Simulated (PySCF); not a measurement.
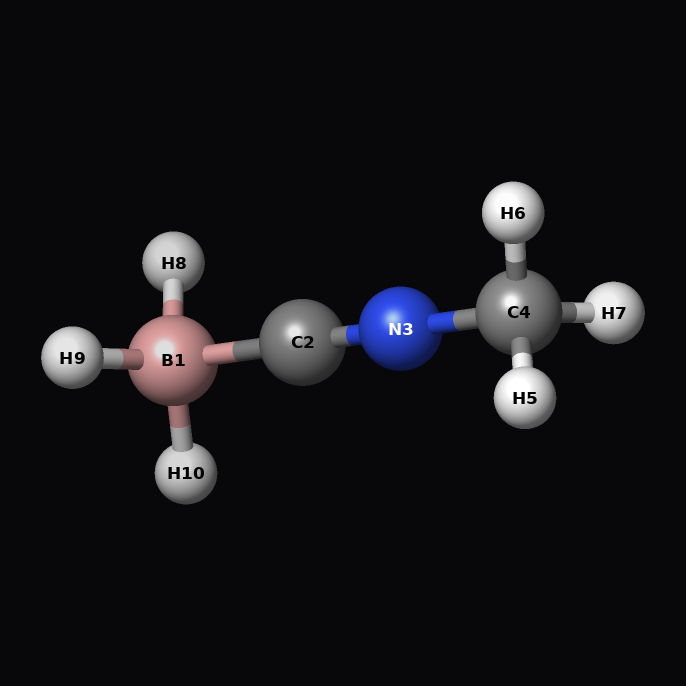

Computed geometry: PBE0-D3(BJ)/def2-SVP optimisation. No frequency run is at hand to confirm it as a minimum. Method: B3LYP/pcJ-1 indirect spin-spin coupling, non-relativistic, gas phase (PySCF 2.14.0). Isotopes: 11B, 13C, 1H, 15N.

Give the spin–spin coupling constants of these pairs, with the number of bonds between them: B1/H10, B1/C2, B1/H8, B1/H9, N3/C4, B1/N3, N3/H5, N3/H6, N3/H9, N3/H8.

```json
{"pair": "B1, H10", "bonds apart": "1", "J (Hz)": "108.5"}
{"pair": "B1, C2", "bonds apart": "1", "J (Hz)": "52.5"}
{"pair": "B1, H8", "bonds apart": "1", "J (Hz)": "108.5"}
{"pair": "B1, H9", "bonds apart": "1", "J (Hz)": "108.5"}
{"pair": "N3, C4", "bonds apart": "1", "J (Hz)": "−20.7"}
{"pair": "B1, N3", "bonds apart": "2", "J (Hz)": "−1.6"}
{"pair": "N3, H5", "bonds apart": "2", "J (Hz)": "3.1"}
{"pair": "N3, H6", "bonds apart": "2", "J (Hz)": "3.1"}
{"pair": "N3, H9", "bonds apart": "3", "J (Hz)": "−3.6"}
{"pair": "N3, H8", "bonds apart": "3", "J (Hz)": "−3.5"}
```

Time and hardware: the B3LYP/pcJ-1 indirect spin-spin coupling run behind this (10 atoms in its input) took 10 s (wall time) on one thread (processor not recorded).
